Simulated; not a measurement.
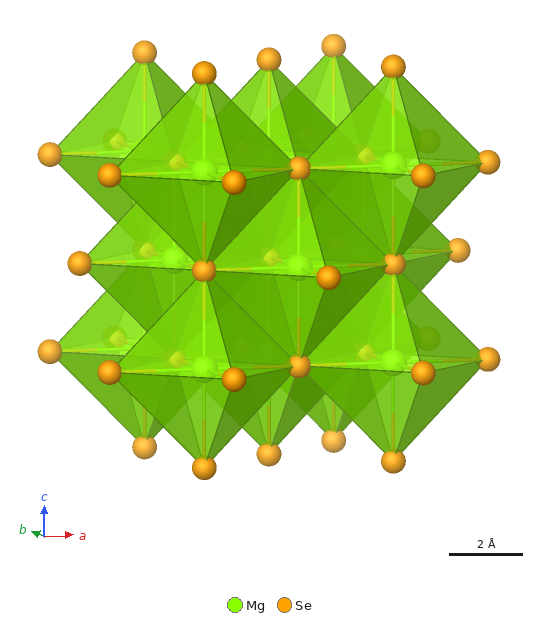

**Figure 1.** The structure as given in the input (polyhedral view of the cell 4 times as large as that of the calculation, set on its symmetry axes, seen slightly off an axis; polyhedra are completed across the faces of the cell).

**Single-point calculation of MgSe**

- system: MgSe (Fm-3m, 2 atoms in the cell)
- method: DFT PBE, scalar-relativistic, plane waves, PAW, no spin polarisation

The structure was made by a generator, so it may or may not be a known phase.

### Input
```yaml
crystal:
  lattice:
    - [0.0, 2.7541640034, 2.7541640034]
    - [2.7541640034, 0.0, 2.7541640034]
    - [2.7541640034, 2.7541640034, 0.0]
  atoms:
    - { symbol: Mg, position: [0.0, 0.0, 0.0] }
    - { symbol: Se, position: [0.5, 0.5, 0.5] }
basis:
  ecutwfc: 420
kpoints:
  mp_grid: { grid: [8, 8, 8] }
  band_path: { path: [VBM, CBM], npoints: 2 }
hamiltonian:
  xc: pbe
scf:
  occupations: { method: gaussian, width: 0.02 }
output:
  forces: false
  stress: false
  eigenvalues: true
checkpoint:
  read: start.run
  write: ck
  compress: false
  write_wavefunctions: false
  write_every: 100000
```

Launch command:
```bash
dft run input.yaml --threads 1 --pin off --max-ram 2560MiB --backend cpu --events-out ev --progress --plain --runs-dir out
```

### Log
```
Warning: checkpoint.read: basis.xc_grid differs: saved 2, current 1 (points along each axis for each point of the dense box; where the key is left out runs that use forces, runs that use the stress, dielectric runs by a finite field, finite-displacement phonons, runs of phonons.displacement_patterns under a GGA or a meta-GGA, phonons by method: dfpt, dielectric runs by the response, runs on support functions, runs on PAW files under a meta-GGA or a hybrid on one, runs at kind: all_electron or under a hybrid on a GGA, runs under a text's formulas of a gradient, and runs on PAW files that evaluate rPW86 or Becke's exchange or LYP's correlation can take a finer level, which can go by the root key accuracy; a number is taken as typed: the saved number, typed, holds this deck to the state's level, where the deck is accepted there); the SCF iterates at this deck's level from the saved density; a trajectory continued from that state goes on on another energy surface; basis.xc_grid: 2, typed and accepted, keeps it on the saved one
Engine: dft, aarch64-unknown-linux-gnu
Pseudopotentials: kind: paw
Pseudopotential: Mg, paw, valence charge 10, recommended cutoff 420 eV (normal), Mg.paw
Pseudopotential: Se, paw, valence charge 16, recommended cutoff 420 eV (normal), Se.paw
Functional definition: PBE
  parameter kappa = 0.804
  parameter beta = 0.06672455060314922
  exchange = pbe_x(kappa = kappa, mu = beta*pi^2/3)
  correlation = pbe_c(beta = beta)
Crystal: 2 atoms, lattice volume = 41.783 Å³
Basis set: ecut = 420 eV, 869 PW (Γ)
Bands: 17, of which v1, the nominal top of the filled ones, is band 13 counted from 1 (12 counted from 0)
Symmetry: 48 space group operations
Space group: Fm-3m (ITA 225), of the structure as read, at distance tolerance 3.5e-5 Å
k-points: 29 of 512
Non-local potential: Mg, projectors of the file, l = 0: 3, l = 1: 2, l = 2: 1
Non-local potential: Se, projectors of the file, l = 0: 2, l = 1: 2, l = 2: 3, l = 3: 1
PAW form: soft (Blöchl's): semilocal exchange-correlation on the pseudo side does not see the compensation charge
PAW one-centre angular grid: Mg, 110 points (default); XC on 64 Gauss nodes
PAW one-centre angular grid: Se, 590 points (default); XC on 64 Gauss nodes
Initial density: read from a saved state, or passed on in memory by an earlier SCF of this step, an earlier step, the calling program or the single point that the run made first
Initial wavefunctions: pseudopotential atomic-orbital guess
Functional: x = pbe(κ = 0.804, μ = 0.2195149727645171), c = pbe(β = 0.06672455060314922)
iter 1 solved again at ethr=5.21e-7 eV; its pass at ethr=3.10e-3 eV (dr2=1.35e-4 eV) is discarded
SCF iter   1: F=—  HF=-7395.363352 eV  |F-HF|=—  |Δ(HF+E_count)|=         —  Δρ=7.66e-6  dr2=4.00e-8  ethr=5.21e-7  ⟨swp⟩=3.1  Hψ=3593  notcnv=0
eigensolver tolerance schedule: the retry pair's looser diagonalisation over-reported the residual by 3384.98 of it (diagonalisation noise at 1.32 of the residual, at the tolerance the schedule requests for it); recorded, not acted on — ethr = c·dr2/N_el stays at c = 1.0e-1
preconditioner: auto → none  [insulator: Δε(μ)=1.772 eV  Ē_g=11.098 eV  σ=0.020 eV  W_gap=1.00  n_scr=14 (ndim 8)  ℏωp=16.2 eV  f_vac=0.000  D(μ)=0.00/eV (n_scr^D=0)  ε∞_Penn≈3.1]
SCF iter   2: F=—  HF=-7395.363351 eV  |F-HF|=—  |Δ(HF+E_count)|=   1.53e-6  Δρ=1.93e-6  dr2=4.73e-10  ethr=1.54e-10  ⟨swp⟩=4.3  Hψ=1772  notcnv=0
SCF iter   3: F=-7395.363351 eV  HF=-7395.363351 eV  |F-HF|=6.00e-11  |Δ(HF+E_count)|=  6.28e-10  Δρ=6.97e-7  dr2=6.60e-11  ethr=1.82e-12  ⟨swp⟩=1.0  Hψ=1479  notcnv=0
SCF 1 converged in 3 iterations: F = -7395.363351 eV  dr2 = 6.60e-11
  greatest PAW one-centre occupation: 1.000 electrons in one spin orbital (limit 2), on the Mg atom at site 0 (counted from 0), in its partial waves of l = 0
NSCF: frozen V_eff on 16 k-points
NSCF: frozen V_eff on 16 k-points
NSCF: frozen V_eff on 16 k-points
NSCF: frozen V_eff on 12 k-points
NSCF: frozen V_eff on 5 k-points
NSCF: frozen V_eff on 11 k-points
NSCF: frozen V_eff on 9 k-points
NSCF: frozen V_eff on 5 k-points
NSCF: frozen V_eff on 9 k-points
NSCF: frozen V_eff on 6 k-points
NSCF: frozen V_eff on 4 k-points
NSCF: frozen V_eff on 2 k-points
NSCF: frozen V_eff on 5 k-points
NSCF: frozen V_eff on 2 k-points
NSCF: frozen V_eff on 6 k-points
NSCF: frozen V_eff on 4 k-points
NSCF: frozen V_eff on 2 k-points
NSCF: frozen V_eff on 3 k-points
SCF converged after 3 iterations
Free energy (F): -7395.363351 eV
Harris-Foulkes:  -7395.363351 eV  (|F-HF|=6.00e-11)
Internal energy: -7395.363351 eV  (E = F + TS)
E sigma→0 (E₀):  -7395.363351 eV
Fermi energy:    8.250894 eV
--- Per-component energies (eV) ---
  E_band       = -710.371068
  E_kinetic    = 196.320859
  E_local      = -3866.919040  (includes V_loc(G=0)·N_el)
  E_nonlocal   = -501.426610
  E_hartree    = 1703.995378
  E_xc         = -134.479731
  E_vxc        = -137.320480  (∫ρ·V_xc dr)
  E_paw        = -2203.626571  (= ΣΔE_a)
  E_vpaw       = 190.984238  (= ΣTr[D̂ρ^β])
  E_aug_tail   = -0.000582  (compensation charges beyond the density's cutoff)
  E_ewald      = -2589.227053
  E_smearing   = -0.000000  (= −TS)
  E_closure    = -0.000000  (closes the sum)
  Σ components = -7395.363351   (vs F -7395.363351, Δ=0.00e0)
--- Band table (eV; the first three rows and the last of 29) ---
  k-point 0: bands = ["-68.0304", "-38.8047", "-38.8047", "-38.7990", "-38.7990", "-38.7990", "-34.7829", "-34.7829", "-34.7829", "-5.4104", "7.3650", "7.3650", "7.3650", "9.7662", "14.7979", "14.7979", "14.7979"]
  k-point 1: bands = ["-68.0304", "-38.8047", "-38.8047", "-38.7990", "-38.7989", "-38.7989", "-34.7833", "-34.7829", "-34.7829", "-5.2844", "6.1699", "7.2706", "7.2706", "10.7415", "14.4602", "15.0056", "15.0056"]
  k-point 2: bands = ["-68.0304", "-38.8048", "-38.8048", "-38.7989", "-38.7988", "-38.7988", "-34.7844", "-34.7830", "-34.7830", "-4.9483", "4.4376", "7.0655", "7.0655", "11.3890", "14.4089", "14.4089", "14.9774"]
  k-point 28: bands = ["-68.0303", "-38.8047", "-38.8047", "-38.7988", "-38.7988", "-38.7984", "-34.7848", "-34.7848", "-34.7839", "-4.0325", "4.1922", "4.1922", "4.9099", "11.7984", "14.2520", "14.8939", "14.8939"]
```

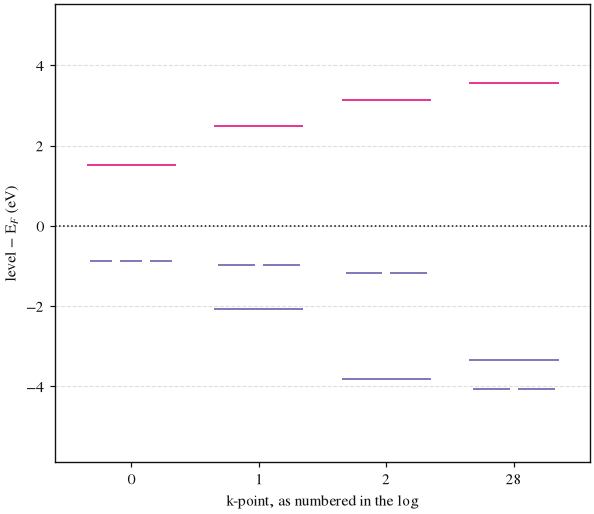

**Figure 2.** Kohn–Sham levels near the Fermi level (dotted) at the few k-points that the log prints; levels within 0.02 eV of each other stand side by side. Among these points the highest filled and lowest empty levels are 2.40 eV apart; the gap on the full mesh, 1.77 eV, has an edge at a point that isn't printed.

### Summary

```json
{"quantity": "outcome", "value": "converged"}
{"quantity": "space group (tolerance 0.01 Å)", "value": "Fm-3m (225)"}
{"quantity": "electrons treated", "value": "26"}
{"quantity": "free energy", "value": "−7395.3634 eV"}
{"quantity": "Fermi energy", "value": "8.251 eV"}
{"quantity": "gap on the k-point mesh", "value": "1.77 eV"}
{"quantity": "gap on the band path", "value": "1.77 eV"}
{"quantity": "hardware", "value": "1 thread of Arm Neoverse V1, 24 GiB of memory available, shared host"}
{"quantity": "wall time", "value": "3.6 s"}
{"quantity": "peak memory", "value": "0.27 GiB"}
```
